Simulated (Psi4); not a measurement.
# CI4 (SMILES IC(I)(I)I) at wB97M-V/def2-SVP (core potential)

Aim: the energy change on altering one bond length of CI4 at wB97M-V/def2-SVP (core potential), from 2 runs. 

The calculation is run with Psi4 1.11.

1 further run of the same task is left out (set aside as unsound or not needed). Runs told in other sessions of the task aren't counted.

**1. Starting point**

CI4: 5 atoms, total charge 0, spin state singlet. SMILES: `IC(I)(I)I`. Geometry: relaxed at PBE0-D4/def2-TZVP.

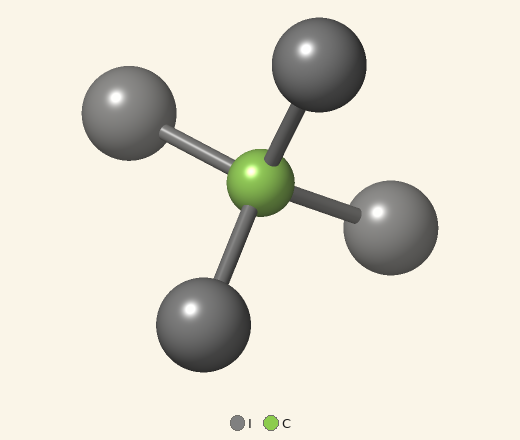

The structure, seen from a chosen angle (iodine grey, carbon green).

**2. The energy at wB97M-V/def2-SVP (core potential)**

ci4.py reads:

```python
import psi4

psi4.set_memory('2200 MB')
psi4.set_num_threads(1)
psi4.core.set_output_file('output.dat', False)

m = psi4.geometry("""
0 1
I     -1.000650    -0.059800     1.900250
C      0.000000     0.000000     0.000000
I      1.661290    -1.362150     0.022250
I     -1.373160    -0.570520    -1.550730
I      0.712530     1.992460    -0.371770
symmetry c1
no_reorient
no_com
""")

psi4.set_options({
    'basis': 'def2-SVP',
    'puream': True,
    'e_convergence': 1e-09,
    'd_convergence': 1e-08,
    'scf_type': 'pk',
    'dft_radial_points': 99,
    'dft_spherical_points': 590,
})

energy_value = psi4.energy("wb97m-v", molecule=m)
print(f'wb97m-v energy: {energy_value:.10f} Eh')
for k, v in sorted(psi4.core.scalar_variables().items()):
    print(f'{k:45s} {v:18.10f}')
```

Command:

```bash
$ python ci4.py
```

output.dat:

```text
[...]
    !!!  WARNING: ECP capability is in beta. Please check occupations closely.  !!!
[...]
  Running in c1 symmetry.
[...]
  Nuclear repulsion =  713.402436316913622
[...]
  Multiplicity = 1
[...]
  Nalpha       = 53
  Nbeta        = 53
[...]
    Number of basis functions: 118
[...]
   @RKS iter   1: -1228.44555568553142   -1.18238e+01   5.78680e-03 ADIIS/DIIS
[...]
   @RKS iter  12: -1228.75207193030042   -1.97815e-11   5.79654e-09 DIIS
[...]
    Orbital Energies [Eh]
    ---------------------
    Doubly Occupied:
       1A    -10.527827     2A     -7.034283     3A     -7.034283
       4A     -7.034282     5A     -7.034280     6A     -5.048968
       7A     -5.048967     8A     -5.048967     9A     -5.048965
      10A     -5.030390    11A     -5.030390    12A     -5.030389
      13A     -5.030387    14A     -5.030387    15A     -5.030384
      16A     -5.030384    17A     -5.030384    18A     -2.067431
      19A     -2.067225    20A     -2.067225    21A     -2.067224
      22A     -2.061576    23A     -2.061576    24A     -2.061561
      25A     -2.061561    26A     -2.061561    27A     -2.061476
      28A     -2.061476    29A     -2.061475    30A     -2.046005
      31A     -2.046004    32A     -2.046000    33A     -2.046000
      34A     -2.046000    35A     -2.045994    36A     -2.045994
[...]
  @RKS Final Energy: -1228.75207193030042
   => Energetics <=
    Nuclear Repulsion Energy =            713.4024363169136222
    One-Electron Energy =               -3546.8123863226674075
    Two-Electron Energy =                1671.1517347749370401
    DFT Exchange-Correlation Energy =     -66.8861465701345139
    Empirical Dispersion Energy =           0.0000000000000000
    VV10 Nonlocal Energy =                  0.3922898706507156
    Total Energy =                      -1228.7520719303004171
[...]
 Multipole Moments:
 ------------------------------------------------------------------------------------
     Multipole            Electronic (a.u.)      Nuclear  (a.u.)        Total (a.u.)
 ------------------------------------------------------------------------------------
 L = 1.  Multiply by 2.5417464519 to convert [e a0] to [Debye]
 Dipole X            :         -0.0004809            0.0004724           -0.0000085
 Dipole Y            :          0.0004853           -0.0004724            0.0000128
 Dipole Z            :          0.0000007           -0.0000000            0.0000007
 Magnitude           :                                                    0.0000154
[...]
```

On the terminal:

```text
wb97m-v energy: -1228.7520719303 Eh
CURRENT ENERGY                                  -1228.7520719303
CURRENT REFERENCE ENERGY                        -1228.7520719303
DD SOLVATION ENERGY                                 0.0000000000
DFT FUNCTIONAL TOTAL ENERGY                     -1228.7520719303
DFT TOTAL ENERGY                                -1228.7520719303
DFT VV10 ENERGY                                     0.3922898707
DFT XC ENERGY                                     -66.8861465701
GRID ELECTRONS ALPHA                               52.9999997007
GRID ELECTRONS BETA                                52.9999997007
GRID ELECTRONS TOTAL                              105.9999994013
NUCLEAR REPULSION ENERGY                          713.4024363169
ONE-ELECTRON ENERGY                             -3546.8123863227
PCM POLARIZATION ENERGY                             0.0000000000
PE ENERGY                                           0.0000000000
SCF ITERATION ENERGY                            -1228.7520719303
SCF ITERATIONS                                     12.0000000000
SCF TOTAL ENERGY                                -1228.7520719303
TWO-ELECTRON ENERGY                              1671.1517347749
XC GRID RADIAL POINTS                              99.0000000000
XC GRID SPHERICAL POINTS                          590.0000000000
XC GRID TOTAL POINTS                           255193.0000000000
```

Wall time 84 s (1 thread of Intel Xeon Platinum 8375C at 2.90GHz (Ice Lake), shared host); peak memory 0.86 GiB.

**3. The distorted shape, same level**

ci4.xyz reads:

```xyz
5
CI4
I     -2.329676     1.029915     1.882450
C     -1.329026     1.089715    -0.017800
I      1.661290    -1.362150     0.022250
I     -2.702186     0.519195    -1.568530
I     -0.616496     3.082175    -0.389570
```

run_ase.py reads:

```python
import numpy as np
from ase.calculators.psi4 import Psi4
from ase.io import read

atoms = read('ci4.xyz')
calc = Psi4(atoms=atoms, method='wb97m-v', basis='def2-SVP', memory='2200MB', num_threads=1, charge=0, multiplicity=1, label='psi4-calc', reference='rks')
calc.psi4.set_options({'puream': True, 'e_convergence': 1e-09, 'd_convergence': 1e-08, 'scf_type': 'pk', 'dft_radial_points': 99, 'dft_spherical_points': 590})
atoms.calc = calc

print(f'energy: {atoms.get_potential_energy():.6f} eV')
```

Command:

```bash
$ python run_ase.py
```

psi4-calc.dat:

```text
[...]
    !!!  WARNING: ECP capability is in beta. Please check occupations closely.  !!!
[...]
  Running in c1 symmetry.
[...]
  Nuclear repulsion =  612.179080083843246
[...]
  Multiplicity = 1
[...]
  Nalpha       = 53
  Nbeta        = 53
[...]
    Number of basis functions: 118
[...]
   @RKS iter   1: -1228.20450424532464   -1.23841e+01   6.34519e-03 DIIS/ADIIS
[...]
   @RKS iter  20: -1228.63215092500559   -8.86757e-12   5.62523e-09 DIIS
[...]
    Orbital Energies [Eh]
    ---------------------
    Doubly Occupied:
       1A    -10.554713     2A     -7.062185     3A     -7.062184
       4A     -7.062181     5A     -6.978077     6A     -5.076314
       7A     -5.076313     8A     -5.076311     9A     -5.059511
      10A     -5.059510    11A     -5.059505    12A     -5.057606
      13A     -5.057602    14A     -5.057601    15A     -4.990695
      16A     -4.974969    17A     -4.974969    18A     -2.094736
      19A     -2.094630    20A     -2.094629    21A     -2.089867
      22A     -2.089822    23A     -2.089821    24A     -2.088374
      25A     -2.088373    26A     -2.088305    27A     -2.074287
      28A     -2.074285    29A     -2.074283    30A     -2.074239
      31A     -2.074238    32A     -2.074226    33A     -2.007926
      34A     -2.003710    35A     -2.003710    36A     -1.990858
[...]
  @RKS Final Energy: -1228.63215092500559
   => Energetics <=
    Nuclear Repulsion Energy =            612.1790800838432460
    One-Electron Energy =               -3343.8514489297999717
    Two-Electron Energy =                1569.4052945971998270
    DFT Exchange-Correlation Energy =     -66.7639211814723268
    Empirical Dispersion Energy =           0.0000000000000000
    VV10 Nonlocal Energy =                  0.3988445052238094
    Total Energy =                      -1228.6321509250055897
[...]
 Multipole Moments:
 ------------------------------------------------------------------------------------
     Multipole            Electronic (a.u.)      Nuclear  (a.u.)        Total (a.u.)
 ------------------------------------------------------------------------------------
 L = 1.  Multiply by 2.5417464519 to convert [e a0] to [Debye]
 Dipole X            :          0.3885779           -2.2302542           -1.8416763
 Dipole Y            :         -0.3186031            1.8286666            1.5100635
 Dipole Z            :          0.0051852           -0.0298702           -0.0246850
 Magnitude           :                                                    2.3817374
[...]
```

On the terminal:

```text
energy: -33432.783741 eV
```

Wall time 2.2 min (1 thread of Intel Xeon Platinum 8375C at 2.90GHz (Ice Lake), shared host); peak memory 0.88 GiB.

**4. Outcome**

Level: wB97M-V/def2-SVP (core potential).

| quantity | value |
| --- | --- |
| first shape: total energy | -1228.75207 Eh |
| first shape: dipole moment | 0.00 D |
| first shape: HOMO energy | -9.32 eV |
| first shape: LUMO energy | -1.23 eV |
| first shape: HOMO–LUMO gap | 8.09 eV |
| distorted shape: total energy | -1228.63215 Eh |
| distorted shape: dipole moment | 6.05 D |
| distorted shape: HOMO energy | -8.27 eV |
| distorted shape: LUMO energy | -4.06 eV |
| distorted shape: HOMO–LUMO gap | 4.21 eV |
| energy change with the C2–I3 bond stretched from 2.148 to 3.867 Å | 3.263 eV |

In words: With the C2–I3 bond stretched from 2.148 to 3.867 Å the energy rises by 3.26 eV (75 kcal/mol). The first shape isn't relaxed at this level, so the change isn't measured from a minimum. A restricted reference can't describe the breaking bond well at this length.
